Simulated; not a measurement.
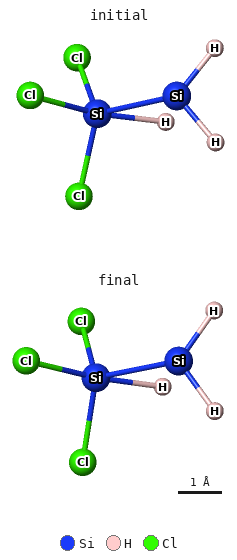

The structure of Si$_{2}$H$_{3}$Cl$_{3}$ before (top) and after (bottom) a constrained relaxation, at one scale.

A ball-and-stick model, seen at a tilt.

The reaction that was planned forms Si1–H3 and breaks Si1–Si2, Si2–H3 (atoms numbered from 1 in input order).

All numbers below come from an electronic-structure code, RKS PBE0-D4/def2-SVP.

The input:
```yaml
crystal:
  periodic: [false, false, false]
  atoms:
    - {symbol: Si, position_ang: [0.146800, 0.083200, 0.883100]}
    - {symbol: Si, position_ang: [0.168000, 0.164300, -1.453500]}
    - {symbol: H, position_ang: [-1.092800, -0.779200, -0.017000]}
    - {symbol: H, position_ang: [0.425600, -1.048200, -2.234600]}
    - {symbol: H, position_ang: [-0.916000, 0.830700, -2.179800]}
    - {symbol: Cl, position_ang: [-1.289600, 1.099200, 1.899400]}
    - {symbol: Cl, position_ang: [1.807000, 1.300900, 1.351100]}
    - {symbol: Cl, position_ang: [0.751000, -1.651000, 1.751300]}
basis:
  gaussian: {orbitals: def2-SVP}
hamiltonian: {xc: pbe0, dispersion: d4}
relax: {f_tol: 0.04, max_steps: 150, escape_saddle: false, constraints: [{distance: [0, 2]}, {distance: [0, 1]}, {distance: [1, 2]}]}
```

Run as
```bash
dft run in.yaml --threads 8 --pin off --events-out ev --progress --plain --max-ram 19148MiB
```

Question: What changed between the two?

Answer: Cl6 moves most after the best rigid fit: 0.10 Å. By element the largest moves are Cl 0.10 Å, Si 0.09 Å, H 0.09 Å. Near-neighbour distances that change, for instance: Si1–Cl6 2.032 → 2.066 Å, Si2–H4 1.465 → 1.493 Å, Si1–Cl7 2.111 → 2.091 Å. Among the angles between lasting bonds that change: H4–Si2–H5 104.0° → 111.3°, Si2–Si1–Cl7 101.2° → 107.7°, H3–Si1–Cl7 162.0° → 168.4°. Over 3 geometry steps the energy falls by 0.125 eV. Largest force component left free by the constraints: 0.63 eV/Å at the start, 0.021 eV/Å at the end. Cost: 3.7 s on 8 threads of Intel Xeon Platinum 8488C (shared host).
